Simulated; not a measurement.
## Run report: GaH₃Cl, geometry relaxation

GaH₃Cl, multiplicity 2, computed with UKS PBE/def2-SVP.

The input holds or restrains some coordinates. It belongs to a series of runs on one base structure; here: pulled along the bonds that form and break, towards end B. Figures and captions count atoms from 1; the log counts them from 0 in places.

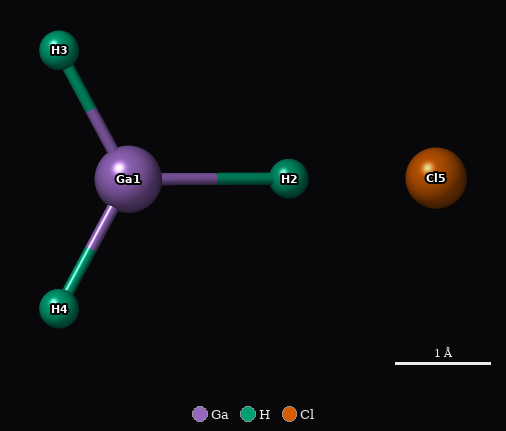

Fig. 1: The structure as given in the input (ball-and-stick view, seen at a tilt; atoms are numbered from 1 in the order of the input). Sticks mark near contacts.

## Key numbers

```csv
quantity,value
outcome,converged under the restraints of the input
total energy,−64923.7654 eV
mean-field energy,−64923.7654 eV
⟨S²⟩,0.751
"largest force (length of the vector) at the end, held atoms and coordinates included",0.794 eV/Å
hardware,"1 thread of Arm Neoverse V1, 24 GiB of memory available, shared host"
wall time,18 s
peak memory,0.14 GiB
```

## The input
```yaml
crystal:
  periodic: [false, false, false]
  atoms:
    - { symbol: Ga, position_ang: [0.0, 0.0, 0.0] }
    - { symbol: H, position_ang: [0.0, 0.0, 1.82] }
    - { symbol: H, position_ang: [1.3596, 0.0, -0.785] }
    - { symbol: H, position_ang: [-1.3596, 0.0, -0.785] }
    - { symbol: Cl, position_ang: [0.0, 0.0, 3.49] }
magnetization:
  spin_polarized: true
  initial_magnetization: 1
basis:
  gaussian: { orbitals: def2-SVP }
hamiltonian:
  xc: pbe
relax:
  f_tol: 0.15
  max_steps: 25
  restrain:
    - { distance: [1, 4], at: 1.37, k: 30.0 }
    - { distance: [0, 1], at: 2.77, k: 30.0 }
output:
  orbitals: {}
```

Command:
```bash
dft run input.yaml --threads 1 --pin off --max-ram 2048MiB --backend cpu --events-out ev --progress --plain --runs-dir out
```

## The program's output
```
The last accepted step is kept in [file] (removed where the run ends without a failure and the disk answers)
Engine: dft, aarch64-unknown-linux-gnu
Functional definition: PBE
  parameter kappa = 0.804
  parameter beta = 0.06672455060314922
  exchange = pbe_x(kappa = kappa, mu = beta*pi^2/3)
  correlation = pbe_c(beta = beta)
724 factors; their error is unknown
mean field evaluation 1: about -64922.0496 eV, gradient 2.2e1 eV
mean field evaluation 2: about -64920.5124 eV, gradient 3.3e1 eV
mean field evaluation 4: about -64923.5565 eV, gradient 1.7e0 eV
mean field evaluation 8: about -64923.5753 eV, gradient 7.5e-2 eV
mean field evaluation 16: about -64923.5414 eV, gradient 9.2e-6 eV
mean field evaluation 32: about -64921.6344 eV, gradient 1.5e0 eV
mean field -64923.54136940 eV, -2385.8961385686 hartree, gradient 9.1e-6 eV, S^2 0.751612; 6 other end points of the search recorded, 0 dependent functions left out
the calculation of the forces begins
reference -64923.54140544 eV, -2385.8961398929 hartree; 26, 25 occupied and 39, 40 virtual orbitals, 724 factors
relax step   1: F+E_penalty+E_count = -64923.54136940 eV  Δ(F+E_penalty+E_count) = +0.000e0 eV  max|allowed force component| = 1.225e0 eV/Å  E_restraint = 14.88750000 eV  max|allowed force component, restraints' pulls added| = 3.832e1 eV/Å  Δτ_max = 0.0000 Å  (138 SCF iters, accepted)
  distance H 1 - Cl 4 = 1.6700 Å
  distance Ga 0 - H 1 = 1.8200 Å
these checks for a lower state are left out or cut short: starts, cluster_reference, orbital_swaps, neighbouring_geometries, increment
724 factors; their error is unknown
mean field -64923.64377081 eV, -2385.8999017509 hartree, gradient 4.9e-5 eV, S^2 0.751093; 0 other end points of the search recorded, 0 dependent functions left out
the calculation of the forces begins
reference -64923.64380780 eV, -2385.8999031103 hartree; 26, 25 occupied and 39, 40 virtual orbitals, 724 factors
relax step   2: F+E_penalty+E_count = -64923.64377081 eV  Δ(F+E_penalty+E_count) = -1.024e-1 eV  max|allowed force component| = 1.338e0 eV/Å  E_restraint = 5.39900642 eV  max|allowed force component, restraints' pulls added| = 2.146e1 eV/Å  Δτ_max = 0.1949 Å  (31 SCF iters, accepted)
  distance H 1 - Cl 4 = 1.4573 Å
  distance Ga 0 - H 1 = 2.1764 Å
these checks for a lower state are left out or cut short: starts, cluster_reference, orbital_swaps, neighbouring_geometries, increment
724 factors; their error is unknown
mean field -64923.56387910 eV, -2385.8969657848 hartree, gradient 1.8e-5 eV, S^2 0.750889; 0 other end points of the search recorded, 0 dependent functions left out
the calculation of the forces begins
reference -64923.56391747 eV, -2385.8969671948 hartree; 26, 25 occupied and 39, 40 virtual orbitals, 724 factors
relax step   3: F+E_penalty+E_count = -64923.56387910 eV  Δ(F+E_penalty+E_count) = +7.989e-2 eV  max|allowed force component| = 1.641e0 eV/Å  E_restraint = 0.85062438 eV  max|allowed force component, restraints' pulls added| = 5.174e0 eV/Å  Δτ_max = 0.1947 Å  (29 SCF iters, accepted)
  distance H 1 - Cl 4 = 1.2986 Å
  distance Ga 0 - H 1 = 2.5428 Å
these checks for a lower state are left out or cut short: starts, cluster_reference, orbital_swaps, neighbouring_geometries, increment
724 factors; their error is unknown
mean field evaluation 64: about -64923.6863 eV, gradient 4.5e0 eV
mean field -64923.69657768 eV, -2385.9018423678 hartree, gradient 1.8e-5 eV, S^2 0.750885; 0 other end points of the search recorded, 0 dependent functions left out
the calculation of the forces begins
reference -64923.69661696 eV, -2385.9018438113 hartree; 26, 25 occupied and 39, 40 virtual orbitals, 724 factors
relax step   4: F+E_penalty+E_count = -64923.69657768 eV  Δ(F+E_penalty+E_count) = -1.327e-1 eV  max|allowed force component| = 1.001e0 eV/Å  E_restraint = 0.01395694 eV  max|allowed force component, restraints' pulls added| = 4.981e-1 eV/Å  Δτ_max = 0.1979 Å  (30 SCF iters, accepted)
  distance H 1 - Cl 4 = 1.3477 Å
  distance Ga 0 - H 1 = 2.7492 Å
these checks for a lower state are left out or cut short: starts, cluster_reference, orbital_swaps, neighbouring_geometries, increment
724 factors; their error is unknown
mean field -64923.76540362 eV, -2385.9043716741 hartree, gradient 1.1e-5 eV, S^2 0.751071; 0 other end points of the search recorded, 0 dependent functions left out
the calculation of the forces begins
reference -64923.76544241 eV, -2385.9043730999 hartree; 26, 25 occupied and 39, 40 virtual orbitals, 724 factors
relax step   5: F+E_penalty+E_count = -64923.76540362 eV  Δ(F+E_penalty+E_count) = -6.883e-2 eV  max|allowed force component| = 7.943e-1 eV/Å  E_restraint = 0.00862404 eV  max|allowed force component, restraints' pulls added| = 9.381e-2 eV/Å  Δτ_max = 0.1151 Å  (29 SCF iters, accepted)
  distance H 1 - Cl 4 = 1.3465 Å
  distance Ga 0 - H 1 = 2.7652 Å
724 factors; their error is unknown
mean field evaluation 96: about -64921.8486 eV, gradient 3.5e0 eV
```

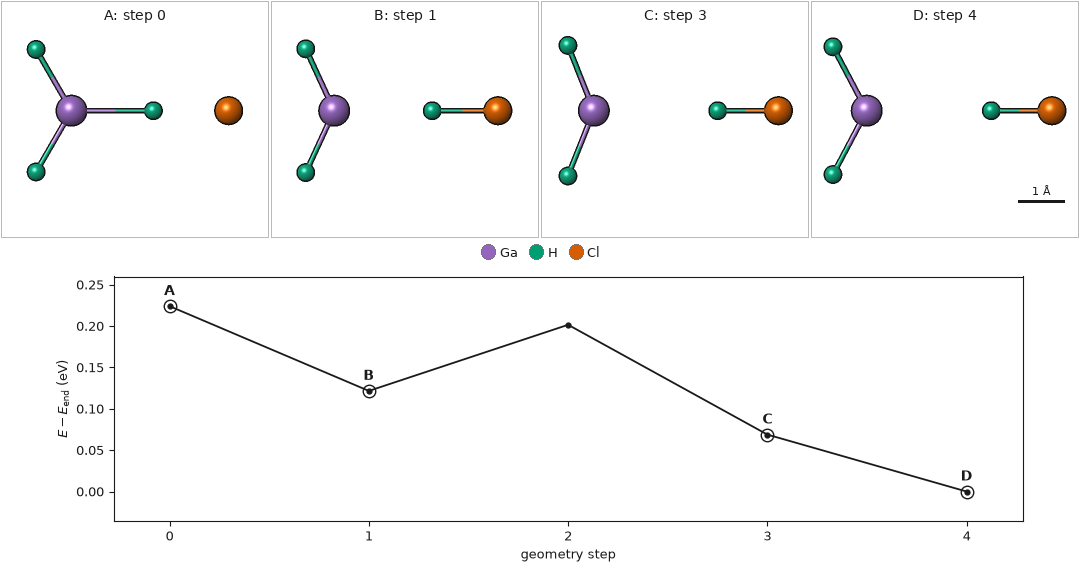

Fig. 2: Frames of the restrained relaxation (ball-and-stick view, seen on its broad side) above the curves, on which the letters mark them (the first geometry is step 0 here and step 1 in the log).

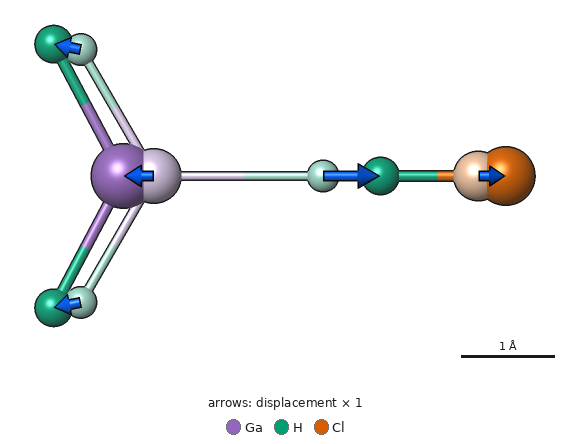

Fig. 3: Start (faint) and end (solid) with the displacements as blue arrows, at true length (ball-and-stick view, seen on its broad side). The two geometries are laid on each other by the best rigid fit. Over 4 geometry steps the energy falls by 0.224 eV. Largest force component: 1.2 eV/Å at the start, 0.79 eV/Å at the end. The largest move after the best rigid fit is that of H2, 0.62 Å. By element the largest moves are H 0.62 Å, Ga 0.33 Å, Cl 0.29 Å. Among the contacts that change: Ga1–H2 1.820 → 2.765 Å, H2–Cl5 1.670 → 1.347 Å, Ga1–H3 1.570 → 1.604 Å. Among the angles that change: H3–Ga1–H4 120.0° → 124.2°. (Atoms are counted from 1 in the order of the input.)

```
mean field -64923.76540362 eV, -2385.9043716741 hartree, gradient 1.1e-5 eV, S^2 0.751071; 1 other end points of the search recorded, 0 dependent functions left out
the calculation of the forces begins
reference -64923.76544241 eV, -2385.9043730999 hartree; 26, 25 occupied and 39, 40 virtual orbitals, 724 factors
Total energy: -64923.76544241 eV, -2385.9043730999 hartree
Atom 0 at     0.000000    -0.000000    -0.327312 Å, force    -0.000000     0.000000     0.153540 eV/Å
Atom 1 at    -0.000000    -0.000000     2.437901 Å, force    -0.000000     0.000000     0.655053 eV/Å
Atom 2 at     1.417717     0.000000    -1.077498 Å, force    -0.026017    -0.000000    -0.007131 eV/Å
Atom 3 at    -1.417717     0.000000    -1.077498 Å, force     0.026017    -0.000000    -0.007131 eV/Å
Atom 4 at    -0.000000     0.000000     3.784406 Å, force     0.000000    -0.000000    -0.794329 eV/Å
Dipole moment:     0.000000     0.000000    -0.468066 e Å
```

## Trajectory as extended XYZ (Å, eV, eV/Å), 5 frames, from step=1 to step=5
```
5
Properties=species:S:1:pos:R:3:forces:R:3 step=1 energy=-64923.54137
Ga    0.0000    0.0000    0.0000    0.0000   0.0000   0.2705
H     0.0000    0.0000    1.8200    0.0000   0.0000   0.8232
H     1.3596    0.0000   -0.7850    0.3171   0.0000   0.0656
H    -1.3596    0.0000   -0.7850   -0.3171   0.0000   0.0656
Cl    0.0000    0.0000    3.4900    0.0000   0.0000  -1.2250
5
Properties=species:S:1:pos:R:3:forces:R:3 step=2 energy=-64923.64377
Ga    0.0000    0.0000   -0.1616    0.0000   0.0000   1.3383
H     0.0000    0.0000    2.0149    0.0000   0.0000   1.0339
H     1.3728    0.0000   -0.7928    1.0280   0.0000  -0.5395
H    -1.3728    0.0000   -0.7928   -1.0280   0.0000  -0.5395
Cl    0.0000    0.0000    3.4722    0.0000   0.0000  -1.2932
5
Properties=species:S:1:pos:R:3:forces:R:3 step=3 energy=-64923.56388
Ga    0.0000    0.0000   -0.3332    0.0000   0.0000   1.6408
H     0.0000    0.0000    2.2096    0.0000   0.0000  -0.9278
H     1.4133    0.0000   -0.8223    1.1596   0.0000  -0.7878
H    -1.4133    0.0000   -0.8223   -1.1596   0.0000  -0.7878
Cl    0.0000    0.0000    3.5082    0.0000   0.0000   0.8627
5
Properties=species:S:1:pos:R:3:forces:R:3 step=4 energy=-64923.69658
Ga    0.0000    0.0000   -0.3909    0.0000   0.0000   1.0007
H     0.0000    0.0000    2.3583    0.0000   0.0000   0.5408
H     1.4489    0.0000   -0.9667    0.2885   0.0000  -0.4214
H    -1.4489    0.0000   -0.9667   -0.2885   0.0000  -0.4214
Cl    0.0000    0.0000    3.7060    0.0000   0.0000  -0.6987
5
Properties=species:S:1:pos:R:3:forces:R:3 step=5 energy=-64923.76540
Ga    0.0000    0.0000   -0.3273    0.0000   0.0000   0.1535
H     0.0000    0.0000    2.4379    0.0000   0.0000   0.6551
H     1.4177    0.0000   -1.0775   -0.0260   0.0000  -0.0071
H    -1.4177    0.0000   -1.0775    0.0260   0.0000  -0.0071
Cl    0.0000    0.0000    3.7844    0.0000   0.0000  -0.7943
```

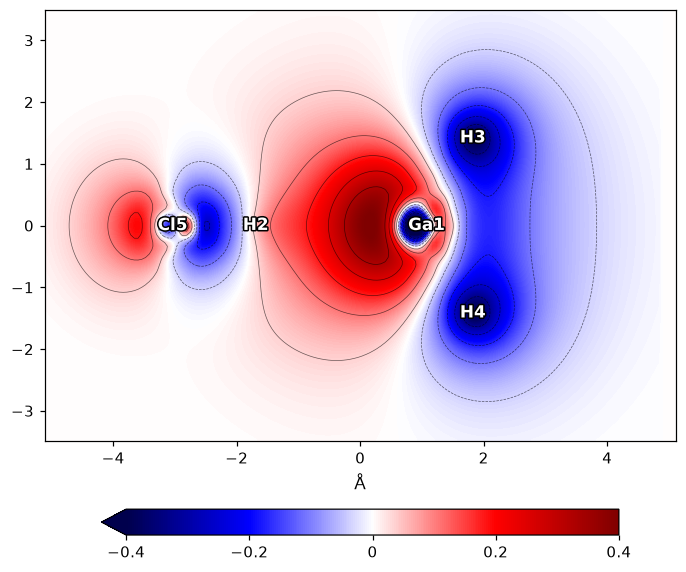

Fig. 4: One frontier orbital on the molecular plane (values in Å⁻³ᐟ²; the overall sign is arbitrary). The HOMO (α), at −5.12 eV. Its weight (Hirshfeld) is mainly on Ga1 (65 %), H3 (10 %) and H4 (10 %); it is symmetric in the molecular plane (σ or in-plane lone-pair type).

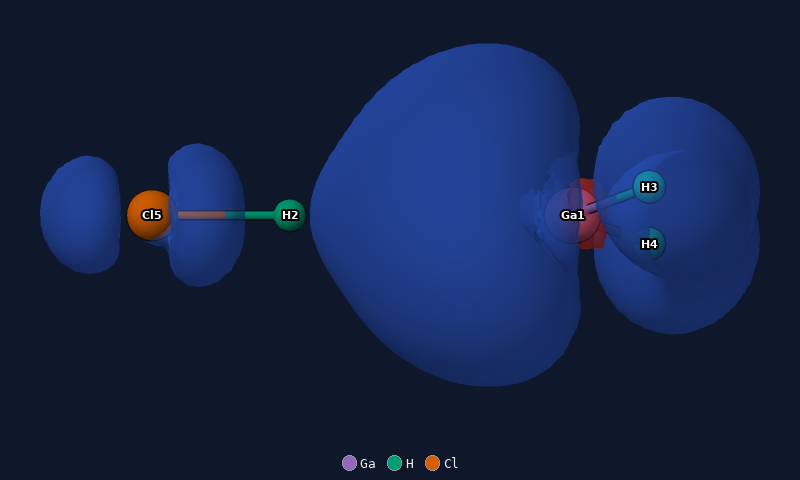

Fig. 5: Isosurfaces of the spin density at +0.01 (blue) and −0.01 e/Å³ (red), seen from the side. The unpaired spin (1 electron) lies mostly on Ga1 (about 0.7), H3 (about 0.1) and H4 (about 0.1), in electrons by Hirshfeld's partition.
